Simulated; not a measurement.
**Simulated STM of Al(110)-(2x1)-O added row**

Aim: Tersoff-Hamann images and vacuum spectra of Al(110)-(2x1)-O added row.

Program: an electronic-structure code. Level of theory: plane-wave DFT, PBE-D3(BJ), built-in PAW, in the first sound run; inputs show where later runs differ. Results are calculated unless marked as measured.

### Step 1. Starting point

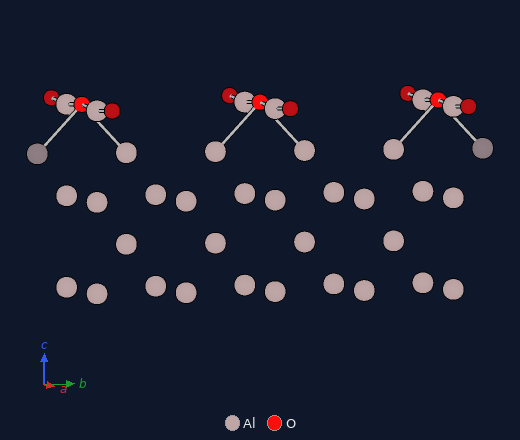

The cell as given, from the side, with the c axis up (aluminium light grey, oxygen red). 1×2×1 cells are drawn. Some periodic images of atoms are drawn too.

The cell holds 10 atoms: 9 Al and 1 O. Its edges and angles: a = 4.050 Å, b = 5.728 Å, c = 22.828 Å, α = 90.0°, β = 90.0°, γ = 90.0°. Vacuum lies along c.

### Step 2. Relaxing the slab

The structure is relaxed first, because levels and dipoles at a surface follow the positions of the outer atoms.

The input, input.yaml:

```yaml
crystal:
  lattice:
    - [4.05, 0.0, 0.0]
    - [0.0, 5.7275649276, 0.0]
    - [0.0, 0.0, 22.8275649276]
  atoms:
    - { symbol: Al, position: [0.0, 0.0, 0.3723568426] }
    - { symbol: Al, position: [0.0, 0.5, 0.3723568426] }
    - { symbol: Al, position: [0.5, 0.25, 0.4350832541] }
    - { symbol: Al, position: [0.5, 0.75, 0.4350832541] }
    - { symbol: Al, position: [0.0, 0.0, 0.4978096656] }
    - { symbol: Al, position: [0.0, 0.5, 0.4978096656] }
    - { symbol: Al, position: [0.5, 0.25, 0.5605360772] }
    - { symbol: Al, position: [0.5, 0.75, 0.5605360772] }
    - { symbol: Al, position: [0.0, 0.0, 0.6232624887] }
    - { symbol: O, position: [0.5, 0.0, 0.6276431574] }
kpoints:
  mp_grid: { grid: [7, 5, 1] }
hamiltonian:
  xc: pbe
  dispersion: d3bj
scf:
  occupations: { method: fermi_dirac, width: 0.1 }
  convergence: { dr2_threshold: 1.0e-08 }
efield:
  axis: 3
  dipole_correction: true
  ramp_position: 0.97
  ramp_width: 0.06
relax:
  f_tol: 0.015
  max_steps: 90
  constraints: [{ sites: [0, 1, 2, 3] }]
output:
  write_potential: true
  write_density: true
  volumetric_format: npy
```

Started as:

```sh
$ dft run input.yaml --threads 2 --pin off --max-ram 3072MiB --backend cpu --events-out ev --progress --plain --runs-dir out
```

Numbers of over 12 decimals in the logs are rounded to 6 here.

Output:

```text
Engine: dft, aarch64-unknown-linux-gnu
Pseudopotentials: kind: paw
Pseudopotential: Al, paw, valence charge 3, recommended cutoff 420 eV (normal), Al.paw
Pseudopotential: O, paw, valence charge 6, recommended cutoff 420 eV (normal), O.paw
Functional definition: PBE
  parameter kappa = 0.804
  parameter beta = 0.066725
  exchange = pbe_x(kappa = kappa, mu = beta*pi^2/3)
  correlation = pbe_c(beta = beta)
Crystal: 10 atoms, lattice volume = 529.523 Å³
Basis set: ecut = 420 eV, 10391 PW (Γ), exchange–correlation on 60×80×320 points (8 copies of the dense FFT grid, shifted against one another)
Bands: 27, of which v1, the nominal top of the filled ones, is band 17 counted from 1 (16 counted from 0)
Symmetry: 4 space group operations
Space group: Pmm2 (ITA 25), of the structure as read, at distance tolerance 8.1e-5 Å
k-points: 12 of 35
Non-local potential: Al, projectors of the file, l = 0: 2, l = 1: 2, l = 2: 1
Non-local potential: O, projectors of the file, l = 0: 2, l = 1: 2, l = 2: 1
PAW form: soft (Blöchl's): semilocal exchange-correlation on the pseudo side does not see the compensation charge
PAW one-centre angular grid: Al, 110 points (default); XC on 64 Gauss nodes
PAW one-centre angular grid: O, 110 points (default); XC on 64 Gauss nodes
Initial density: superposition of atomic densities (neutral atoms: chi_scale 0, normalization atom), corrected by the library's trained network
Initial wavefunctions: pseudopotential atomic-orbital guess
Functional: x = pbe(κ = 0.804, μ = 0.219515), c = pbe(β = 0.066725)
SCF iter   1: F=—  HF=-5404.351699 eV  |F-HF|=—  |Δ(HF+E_count)|=         —  Δρ=2.93e-3  dr2=3.41e-1  ethr=1.77e-3  p=-0.016 e·Å  D=-5.35e-3 V/Å  ΔV_dip=0.12 eV  dr2_dipole=1.06e-1  V_vac-E_F(+/−)=4.07/3.95 eV  ⟨swp⟩=9.2  Hψ=2183  notcnv=0
efield: sawtooth ramp at fractional position 0.9700 (set: `efield.ramp_position`, or a place that a band, a saddle search or an elastic batch's reference lends), width 0.0600; the density the first Hamiltonian is built on has a dipole p = -0.016 e·Å; the dipole correction subtracts the counter field D = -5.35e-3 V/Å, which shifts the + side's vacuum level by +0.12 eV against the − side's; the planar-averaged density in the ramp window peaks in size at 9.2e-6 e/Å³
preconditioner: auto → LDOS  [metal: Δε(μ)=0.111 eV  Ē_g=6.419 eV  σ=0.100 eV  W_gap=0.26  n_scr=40 (ndim 8)  ℏωp=9.0 eV  f_vac=0.561  D(μ)=4.13/eV (n_scr^D=14)  β→1.0]
SCF iter   2: F=—  HF=-5404.328917 eV  |F-HF|=—  |Δ(HF+E_count)|=   2.28e-2  Δρ=1.09e-3  dr2=3.19e-2  ethr=1.03e-3  p=0.050 e·Å  D=1.69e-2 V/Å  ΔV_dip=-0.39 eV  dr2_dipole=1.09e-2  V_vac-E_F(+/−)=3.57/3.96 eV  ⟨swp⟩=2.4  Hψ=491  notcnv=0
SCF iter   3: F=—  HF=-5404.327832 eV  |F-HF|=—  |Δ(HF+E_count)|=   1.09e-3  Δρ=3.40e-4  dr2=1.06e-3  ethr=9.66e-5  p=0.039 e·Å  D=1.33e-2 V/Å  ΔV_dip=-0.30 eV  dr2_dipole=1.11e-5  V_vac-E_F(+/−)=3.64/3.95 eV  ⟨swp⟩=1.8  Hψ=375  notcnv=0
SCF iter   4: F=—  HF=-5404.328013 eV  |F-HF|=—  |Δ(HF+E_count)|=   1.81e-4  Δρ=1.10e-4  dr2=1.78e-4  ethr=3.22e-6  p=0.041 e·Å  D=1.40e-2 V/Å  ΔV_dip=-0.32 eV  dr2_dipole=2.52e-5  V_vac-E_F(+/−)=3.62/3.94 eV  ⟨swp⟩=2.2  Hψ=550  notcnv=0
SCF iter   5: F=—  HF=-5404.328020 eV  |F-HF|=—  |Δ(HF+E_count)|=   7.43e-6  Δρ=4.91e-5  dr2=5.54e-5  ethr=5.40e-7  p=0.041 e·Å  D=1.39e-2 V/Å  ΔV_dip=-0.32 eV  dr2_dipole=1.37e-5  V_vac-E_F(+/−)=3.62/3.94 eV  ⟨swp⟩=2.1  Hψ=526  notcnv=0
SCF iter   6: F=—  HF=-5404.328193 eV  |F-HF|=—  |Δ(HF+E_count)|=   1.73e-4  Δρ=1.26e-5  dr2=2.18e-6  ethr=1.68e-7  p=0.040 e·Å  D=1.38e-2 V/Å  ΔV_dip=-0.32 eV  dr2_dipole=5.40e-7  V_vac-E_F(+/−)=3.62/3.93 eV  ⟨swp⟩=2.7  Hψ=527  notcnv=0
SCF iter   7: F=—  HF=-5404.328206 eV  |F-HF|=—  |Δ(HF+E_count)|=   1.31e-5  Δρ=2.86e-6  dr2=5.03e-8  ethr=6.61e-9  p=0.040 e·Å  D=1.38e-2 V/Å  ΔV_dip=-0.31 eV  dr2_dipole=4.39e-11  V_vac-E_F(+/−)=3.62/3.93 eV  ⟨swp⟩=2.3  Hψ=551  notcnv=0
SCF iter   8: F=-5404.328206 eV  HF=-5404.328206 eV  |F-HF|=1.22e-8  |Δ(HF+E_count)|=   1.50e-7  Δρ=5.98e-7  dr2=3.98e-9  ethr=3.03e-11  p=0.040 e·Å  D=1.38e-2 V/Å  ΔV_dip=-0.31 eV  dr2_dipole=7.00e-11  V_vac-E_F(+/−)=3.62/3.93 eV  ⟨swp⟩=10.0  Hψ=2209  notcnv=0
SCF 1 converged in 8 iterations: F = -5404.328206 eV  dr2 = 3.98e-9
  greatest PAW one-centre occupation: 0.878 electrons in one spin orbital (limit 2), on the O atom at site 9 (counted from 0), in its partial waves of l = 0
relax step   1: F+E_penalty+E_count = -5404.32820586 eV  Δ(F+E_penalty+E_count) = +0.000e0 eV  max|allowed force component| = 5.523e-1 eV/Å  Δτ_max = 0.0000 Å  (8 SCF iters, accepted)
Initial density: handed on by an earlier stage of this run
Initial wavefunctions: those handed on with the density
iter 1 solved again at ethr=8.26e-4 eV; its pass at ethr=3.10e-3 eV (dr2=2.73e-1 eV) is discarded
SCF iter   1: F=—  HF=-5404.528482 eV  |F-HF|=—  |Δ(HF+E_count)|=         —  Δρ=4.73e-3  dr2=2.78e-1  ethr=8.26e-4  p=0.040 e·Å  D=1.38e-2 V/Å  ΔV_dip=-0.31 eV  dr2_dipole=2.05e-2  V_vac-E_F(+/−)=3.64/3.96 eV  ⟨swp⟩=1.2  Hψ=1682  notcnv=0
efield: sawtooth ramp at fractional position 0.9700 (set: `efield.ramp_position`, or a place that a band, a saddle search or an elastic batch's reference lends), width 0.0600; the density the first Hamiltonian is built on has a dipole p = 0.040 e·Å; the dipole correction subtracts the counter field D = 1.38e-2 V/Å, which shifts the + side's vacuum level by -0.31 eV against the − side's; the planar-averaged density in the ramp window peaks in size at 5.1e-7 e/Å³
preconditioner: auto → LDOS  [metal: Δε(μ)=0.057 eV  Ē_g=6.517 eV  σ=0.100 eV  W_gap=0.14  n_scr=40 (ndim 8)  ℏωp=9.0 eV  f_vac=0.575  D(μ)=3.70/eV (n_scr^D=10)  β→1.0]
SCF iter   2: F=—  HF=-5404.490616 eV  |F-HF|=—  |Δ(HF+E_count)|=   3.79e-2  Δρ=2.45e-3  dr2=6.44e-2  ethr=8.26e-4  p=0.065 e·Å  D=2.21e-2 V/Å  ΔV_dip=-0.50 eV  dr2_dipole=3.39e-3  V_vac-E_F(+/−)=3.47/3.98 eV  ⟨swp⟩=2.8  Hψ=675  notcnv=0
SCF iter   3: F=—  HF=-5404.475478 eV  |F-HF|=—  |Δ(HF+E_count)|=   1.51e-2  Δρ=5.36e-4  dr2=2.99e-3  ethr=1.95e-4  p=0.047 e·Å  D=1.59e-2 V/Å  ΔV_dip=-0.36 eV  dr2_dipole=7.68e-5  V_vac-E_F(+/−)=3.61/3.97 eV  ⟨swp⟩=2.2  Hψ=642  notcnv=0
SCF iter   4: F=—  HF=-5404.475224 eV  |F-HF|=—  |Δ(HF+E_count)|=   2.54e-4  Δρ=1.07e-4  dr2=1.33e-4  ethr=9.07e-6  p=0.045 e·Å  D=1.55e-2 V/Å  ΔV_dip=-0.35 eV  dr2_dipole=3.52e-6  V_vac-E_F(+/−)=3.62/3.97 eV  ⟨swp⟩=2.2  Hψ=611  notcnv=0
[...]
[... from here on, the SCF cycles and remarks between the steps are left out ...]
relax step   4: F+E_penalty+E_count = -5404.53021373 eV  Δ(F+E_penalty+E_count) = -2.036e-2 eV  max|allowed force component| = 1.767e-1 eV/Å  Δτ_max = 0.0871 Å  (8 SCF iters, accepted)
relax step   5: F+E_penalty+E_count = -5404.53679024 eV  Δ(F+E_penalty+E_count) = -6.577e-3 eV  max|allowed force component| = 8.463e-2 eV/Å  Δτ_max = 0.0429 Å  (7 SCF iters, accepted)
relax step   6: F+E_penalty+E_count = -5404.54126445 eV  Δ(F+E_penalty+E_count) = -4.474e-3 eV  max|allowed force component| = 3.891e-2 eV/Å  Δτ_max = 0.0506 Å  (8 SCF iters, accepted)
relax step   7: F+E_penalty+E_count = -5404.54476317 eV  Δ(F+E_penalty+E_count) = -3.499e-3 eV  max|allowed force component| = 3.212e-2 eV/Å  Δτ_max = 0.0734 Å  (8 SCF iters, accepted)
relax step   8: F+E_penalty+E_count = -5404.53477411 eV  Δ(F+E_penalty+E_count) = +9.989e-3 eV  max|allowed force component| = 3.514e-1 eV/Å  Δτ_max = 0.1950 Å  (8 SCF iters, rejected (line search))
relax step   9: F+E_penalty+E_count = -5404.54730413 eV  Δ(F+E_penalty+E_count) = -2.541e-3 eV  max|allowed force component| = 3.713e-2 eV/Å  Δτ_max = 0.0975 Å  (8 SCF iters, accepted)
relax step  10: F+E_penalty+E_count = -5404.54755403 eV  Δ(F+E_penalty+E_count) = -2.499e-4 eV  max|allowed force component| = 1.868e-3 eV/Å  Δτ_max = 0.0175 Å  (6 SCF iters, accepted)
relax step  11: F+E_penalty+E_count = -5404.54713283 eV  Δ(F+E_penalty+E_count) = +4.212e-4 eV  max|allowed force component| = 4.003e-2 eV/Å  Δτ_max = 0.0355 Å  (6 SCF iters, rejected (line search))
SCF iter   1: F=—  HF=-5404.547933 eV  |F-HF|=—  |Δ(HF+E_count)|=         —  Δρ=3.55e-4  dr2=2.33e-3  ethr=7.01e-5  p=0.002 e·Å  D=6.15e-4 V/Å  ΔV_dip=-0.01 eV  dr2_dipole=5.07e-5  V_vac-E_F(+/−)=4.06/4.07 eV  ⟨swp⟩=2.0  Hψ=837  notcnv=0
efield: sawtooth ramp at fractional position 0.9700 (set: `efield.ramp_position`, or a place that a band, a saddle search or an elastic batch's reference lends), width 0.0600; the density the first Hamiltonian is built on has a dipole p = 0.002 e·Å; the dipole correction subtracts the counter field D = 6.15e-4 V/Å, which shifts the + side's vacuum level by -0.01 eV against the − side's; the planar-averaged density in the ramp window peaks in size at 8.0e-7 e/Å³
preconditioner: auto → LDOS  [metal: Δε(μ)=0.076 eV  Ē_g=6.603 eV  σ=0.100 eV  W_gap=0.18  n_scr=40 (ndim 8)  ℏωp=9.0 eV  f_vac=0.567  D(μ)=4.53/eV (n_scr^D=18)  β→1.0]
SCF iter   2: F=—  HF=-5404.547478 eV  |F-HF|=—  |Δ(HF+E_count)|=   4.55e-4  Δρ=2.03e-4  dr2=4.51e-4  ethr=7.05e-6  p=0.004 e·Å  D=1.35e-3 V/Å  ΔV_dip=-0.03 eV  dr2_dipole=1.83e-6  V_vac-E_F(+/−)=4.04/4.07 eV  ⟨swp⟩=2.1  Hψ=587  notcnv=0
SCF iter   3: F=—  HF=-5404.547457 eV  |F-HF|=—  |Δ(HF+E_count)|=   2.07e-5  Δρ=4.28e-5  dr2=3.14e-5  ethr=1.37e-6  p=0.003 e·Å  D=1.13e-3 V/Å  ΔV_dip=-0.03 eV  dr2_dipole=1.10e-6  V_vac-E_F(+/−)=4.04/4.07 eV  ⟨swp⟩=2.2  Hψ=508  notcnv=0
SCF iter   4: F=—  HF=-5404.547545 eV  |F-HF|=—  |Δ(HF+E_count)|=   8.81e-5  Δρ=1.29e-5  dr2=1.75e-6  ethr=9.52e-8  p=0.004 e·Å  D=1.23e-3 V/Å  ΔV_dip=-0.03 eV  dr2_dipole=1.37e-8  V_vac-E_F(+/−)=4.04/4.07 eV  ⟨swp⟩=2.2  Hψ=531  notcnv=0
SCF iter   5: F=—  HF=-5404.547556 eV  |F-HF|=—  |Δ(HF+E_count)|=   1.14e-5  Δρ=2.30e-6  dr2=7.89e-8  ethr=5.31e-9  p=0.004 e·Å  D=1.25e-3 V/Å  ΔV_dip=-0.03 eV  dr2_dipole=2.82e-8  V_vac-E_F(+/−)=4.04/4.07 eV  ⟨swp⟩=2.2  Hψ=526  notcnv=0
SCF iter   6: F=-5404.547557 eV  HF=-5404.547557 eV  |F-HF|=1.59e-8  |Δ(HF+E_count)|=   1.21e-7  Δρ=5.47e-7  dr2=2.39e-9  ethr=3.03e-11  p=0.004 e·Å  D=1.27e-3 V/Å  ΔV_dip=-0.03 eV  dr2_dipole=6.21e-11  V_vac-E_F(+/−)=4.04/4.07 eV  ⟨swp⟩=10.1  Hψ=2193  notcnv=0
SCF 12 converged in 6 iterations: F = -5404.547557 eV  dr2 = 2.39e-9
relax step  12: F+E_penalty+E_count = -5404.54755659 eV  Δ(F+E_penalty+E_count) = -2.568e-6 eV  max|allowed force component| = 6.311e-4 eV/Å  Δτ_max = 0.0026 Å  (6 SCF iters, accepted)
NSCF: frozen V_eff on 12 k-points
the band table was solved once a step of the walk had ended and its energy, with any forces and stress, was formed, with the checks that follow a solve (2238 applications of the Hamiltonian). They found nothing against the state; the energy, forces and stress were not computed again (output.eigenvalues in the input reference)
WARN: The output density's exchange-correlation potential varies sharply where the density is thin. Do not read a vacuum level from v_tot or v_xc, or from such a field of the output density. On a cell that repeats whose density bears no net charge and no dipole along the vacuum's axis use v_es (v_loc + v_h of the components); under efield.dipole_correction with no amplitude use v_es + v_field, which holds any externa [...]
SCF converged after 6 iterations
Free energy (F): -5404.547557 eV
Harris-Foulkes:  -5404.547557 eV  (|F-HF|=1.59e-8)
Internal energy: -5404.401917 eV  (E = F + TS)
E sigma→0 (E₀):  -5404.474737 eV
Entropy (-TS):   -0.145639 eV (-14.564 meV/atom)
Fermi energy:    -0.429367 eV
Dipole field:    D = 0.001275 V/Å  (p = 0.003730 e·Å, saw-weighted, corrected)
Work function:   Φ+ = 4.0386 eV   Φ− = 4.0677 eV
Levels:          The Fermi level and band energies are counted from a zero that moves with the ramp; work functions are not
--- Per-component energies (eV) ---
  E_band       = -193.808935
  E_kinetic    = 371.533441
  E_local      = -8183.991435  (includes V_loc(G=0)·N_el)
  E_nonlocal   = 142.488370
  E_hartree    = 3945.217116
  E_xc         = -424.983105
  E_vxc        = -346.038609  (∫ρ·V_xc dr)
  E_paw        = -4363.535579  (= ΣΔE_a)
  E_vpaw       = -68.230900  (= ΣTr[D̂ρ^β])
  E_aug_tail   = 0.002391  (compensation charges beyond the density's cutoff)
  E_efield     = 0.000002  (sawtooth field / dipole correction)
  E_vefield    = -0.004569  (∫n·V_field dr)
  E_ewald      = 3110.904341
  E_disp       = -2.037460  (pairwise vdW)
  E_smearing   = -0.145639  (= −TS)
  E_closure    = -0.000000  (closes the sum)
  Σ components = -5404.547557   (vs F -5404.547557, Δ=0.00e0)
--- Forces (eV/Å), atoms counted from 1 ---
  atom   1  Al     0.00000000     0.00000000     0.07145041
  atom   2  Al     0.00000000     0.00000000     0.38568145
  atom   3  Al     0.00000000     0.07087502    -0.22897622
  atom   4  Al     0.00000000    -0.07087502    -0.22897622
  atom   5  Al     0.00000000     0.00000000     0.00005824
  atom   6  Al     0.00000000     0.00000000     0.00063107
  atom   7  Al     0.00000000     0.00049495     0.00019545
  atom   8  Al     0.00000000    -0.00049495     0.00019545
  atom   9  Al     0.00000000     0.00000000     0.00009975
  atom  10  O      0.00000000     0.00000000    -0.00035277
  max |Σ_I F_I| component: 6.62e-6 eV/Å
--- Band table (eV; the first three rows and the last of 12) ---
  k-point 0: bands = [... 13 lower, -1.3281, -0.8735, -0.2207, -0.1922, 0.1239, 1.2798, 1.3560, 1.4696, ... 6 higher]
  k-point 1: bands = [... 13 lower, -1.4125, -0.9697, -0.2872, 0.0691, 0.1606, 0.6272, 0.8182, 1.5770, ... 6 higher]
  k-point 2: bands = [... 13 lower, -1.2267, -0.5964, -0.4856, 0.0886, 0.2280, 0.3651, 0.6424, 0.7914, ... 6 higher]
  k-point 11: bands = [... 13 lower, -1.7381, -1.4505, -0.6511, -0.4769, 0.2825, 0.3461, 0.7347, 1.4099, ... 6 higher]
--- Relaxed structure (12 steps of the walk, 10 accepted, 0 SCFs on fresh bases) ---
  F+E_penalty+E_count = -5404.54755659 eV   max|allowed force component| = 6.311e-4 eV/Å
  atoms:
    - { symbol: Al, position: [0.0, 0.0, 0.372357] }
    - { symbol: Al, position: [0.0, 0.5, 0.372357] }
    - { symbol: Al, position: [0.5, 0.25, 0.435083] }
    - { symbol: Al, position: [0.5, 0.75, 0.435083] }
    - { symbol: Al, position: [0.0, 0.0, 0.493310] }
    - { symbol: Al, position: [0.0, 0.5, 0.500050] }
    - { symbol: Al, position: [0.5, 0.266980, 0.555711] }
    - { symbol: Al, position: [0.5, 0.733020, 0.555711] }
    - { symbol: Al, position: [0.0, 0.0, 0.621121] }
    - { symbol: O, position: [0.5, 0.0, 0.605809] }
```

Wall time 2.8 min (2 threads of Arm Neoverse N1, shared host); peak memory 0.62 GiB.

This run has no spin polarisation although its electron count is odd.

The steps of the relaxation:

| step | energy less that of the first step (eV) | largest force component (eV/Å) |
| --- | --- | --- |
| 1 | 0.0000 | 0.5523 |
| 2 | -0.1471 | 0.4430 |
| 3 | -0.1817 | 0.3867 |
| 4 | -0.2020 | 0.1767 |
| 5 | -0.2086 | 0.0846 |
| 6 | -0.2131 | 0.0389 |
| 7 | -0.2166 | 0.0321 |
| 8 | -0.2066 | 0.3514 |
| 9 | -0.2191 | 0.0371 |
| 10 | -0.2193 | 0.0019 |
| 11 | -0.2189 | 0.0400 |
| 12 | -0.2194 | 0.0006 |

Relaxation steps 8, 11 were tried and not accepted.

The run keeps the 4 symmetry operations that it works with, so distortions that break them were not tested.

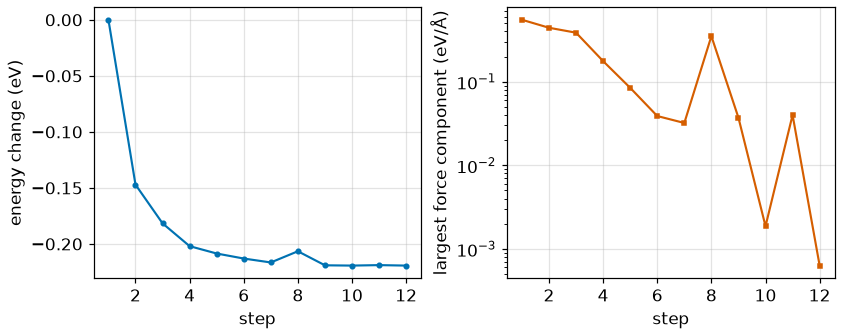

Energy and largest force along the relaxation.

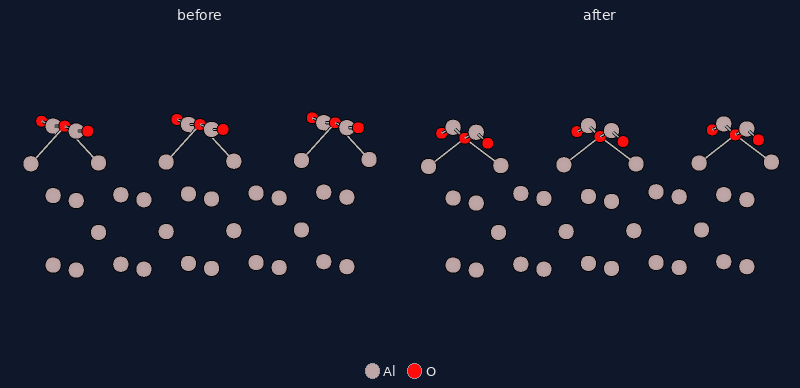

Before and after, at one scale.

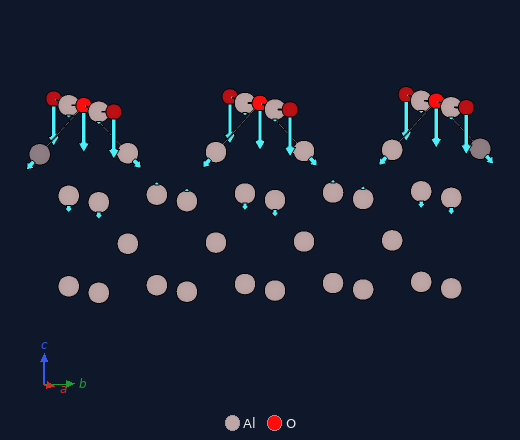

Displacements in the relaxation, exaggerated; the longest in the cell stands for 0.50 Å. 1×2×1 cells are drawn. Some periodic images of atoms are drawn too.

The atoms that moved most (Å):

| atom | dx | dy | dz | length |
| --- | --- | --- | --- | --- |
| O10 | 0.000 | 0.000 | -0.498 | 0.498 |
| Al7 | 0.000 | 0.097 | -0.110 | 0.147 |
| Al8 | 0.000 | -0.097 | -0.110 | 0.147 |
| Al5 | 0.000 | 0.000 | -0.103 | 0.103 |
| Al6 | 0.000 | 0.000 | 0.051 | 0.051 |
| Al9 | 0.000 | 0.000 | -0.049 | 0.049 |

This step gave:

| Property | Result |
| --- | --- |
| energy at zero smearing | -5404.4747 eV |
| work function, upper face | 4.039 eV |
| work function, lower face | 4.068 eV |
| dipole along the normal | 0.003730 e·Å |
| step between the vacuum levels | -0.02910 eV |

The relaxation took 12 steps and lowered the energy by 0.22 eV; the largest force on the free atoms ends at 6.3e-4 eV/Å.

The work function of the upper face is 4.04 eV.

(Continued in part 2 of 3.)

[Logs are printed without paths, hosts, clocks, repeated set-up lines and the standing remarks that a program may print on its own settings, such as how far it seeks lower states.]

[Hosts, paths, dates, database ids (printed as entryN), source tags and the programs' standing remarks are cut or masked in the printed files.]
